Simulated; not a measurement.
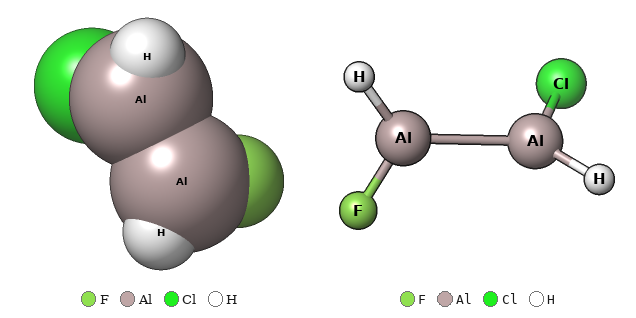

Both panels show the same species.

The computed structure is the end point of a PBE0-D4/def2-TZVP optimisation. No frequency run is at hand to confirm it as a minimum.

Count the atoms of each element.

Al₂ClFH₂, 6 atoms: 2 aluminium, 1 chlorine, 1 fluorine and 2 hydrogen.

Give the symmetry (Schoenflies symbol).

C1.

What is its SMILES?

[F][AlH][AlH][Cl]

Count the bonded pairs by element.

2 Al–H, 1 Al–F, 1 Al–Al, 1 Al–Cl.

More results for the same structure follow; atom numbers are the same in all pictures, views and colours differ.

## Geometry

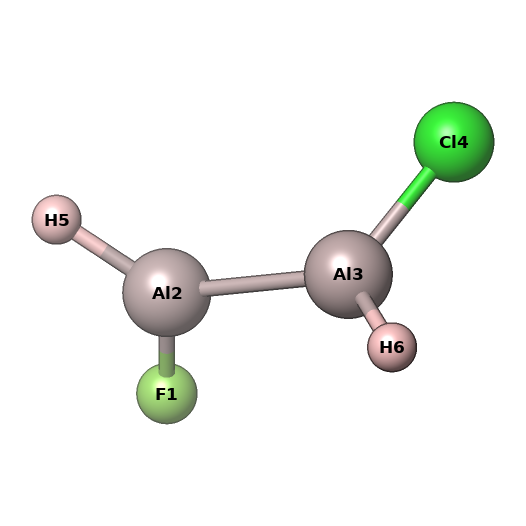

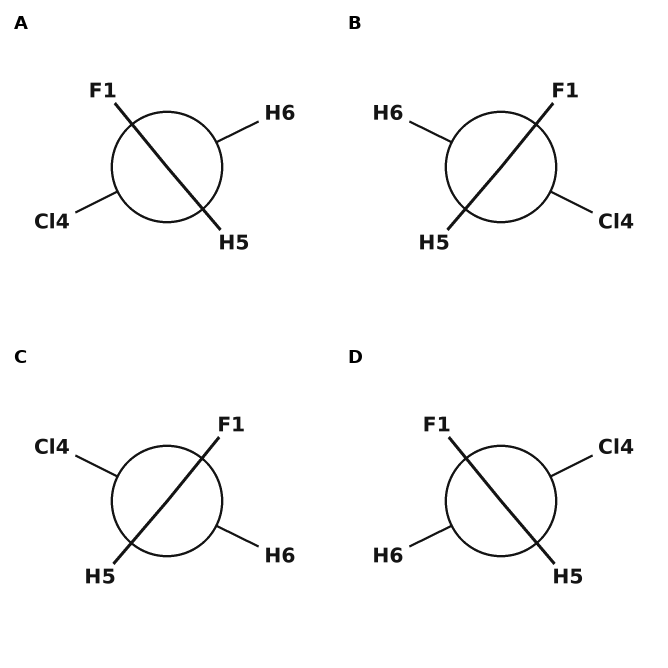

Distant atoms are faded towards the background colour. Bonds that would overlap in a projection are set slightly apart. No frequency run is at hand to confirm it as a minimum.

Which Newman projection shows the view along Al2–Al3, with Al2 in front?

D. The torsion angle F1–Al2–Al3–Cl4 is 103°, anticlinal.

## Charges

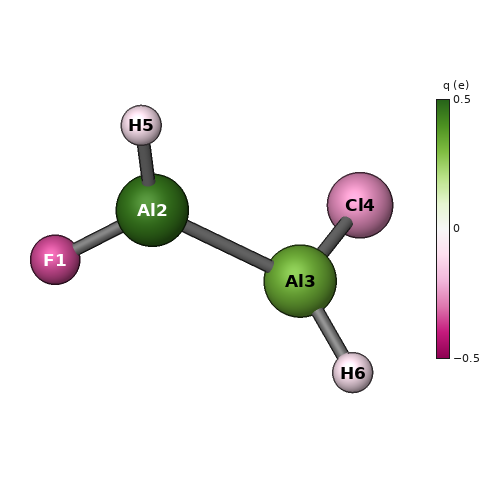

Atoms are coloured by their Mulliken charges. No frequency run is at hand to confirm it as a minimum. Properties computed with RKS PBE0-D4/def2-TZVP.

Give the Mulliken charges atom by atom.

| atom | value (e) |
| --- | --- |
| F1 | −0.34 |
| Al2 | 0.46 |
| Al3 | 0.33 |
| Cl4 | −0.27 |
| H5 | −0.09 |
| H6 | −0.09 |

## Dipole moment

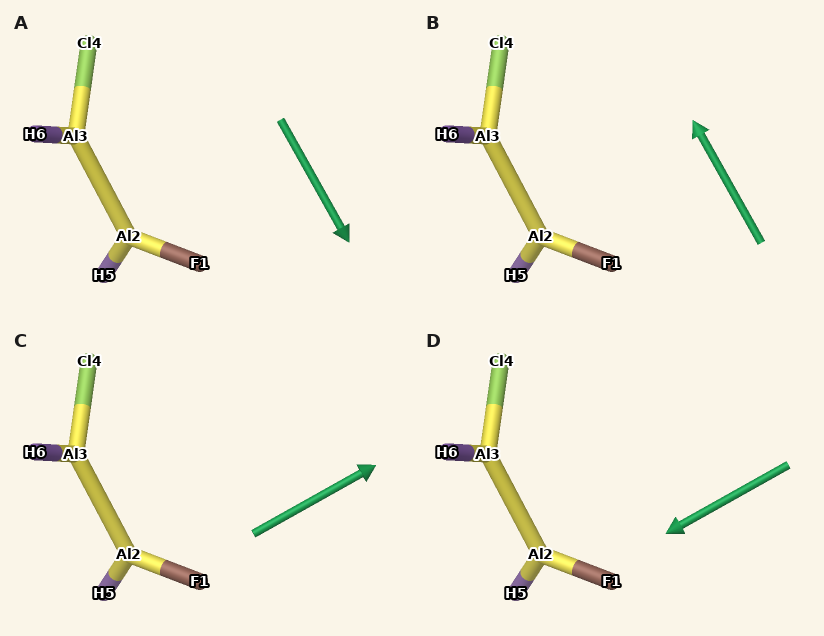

The same molecule four times, each with an arrow. No frequency run is at hand to confirm it as a minimum. Level of theory: RKS PBE0-D4/def2-TZVP.

Which arrow points along the dipole moment, from the negative to the positive end?

D. The dipole moment is 1.49 D; it points from the side of Cl4 to the side of H5, H6 (the outermost atoms at the two ends).

## Electronic properties

No frequency run is at hand to confirm it as a minimum. Properties computed with RKS PBE0-D4/def2-TZVPP.

What does the calculation give?

- HOMO energy (Kohn–Sham orbital): −7.41 eV
- LUMO energy (Kohn–Sham orbital): −2.35 eV
- HOMO–LUMO gap: 5.06 eV

Mulliken values depend strongly on the basis set and can even reverse the polarity of a bond.

Wall time of the runs with 6 atoms in the input: PBE0-D4/def2-TZVPP, 2.4 s; PBE0-D4/def2-TZVP relaxation, 97 s. They ran on 2 threads of Arm Neoverse V2. Launch command: `dft run in.yaml --threads 2 --pin off --events-out ev --progress --plain --max-ram 4352MiB`. The times give a sense of scale, and aren't a controlled comparison. The hosts were shared, so the times are rough. The program was a development build.
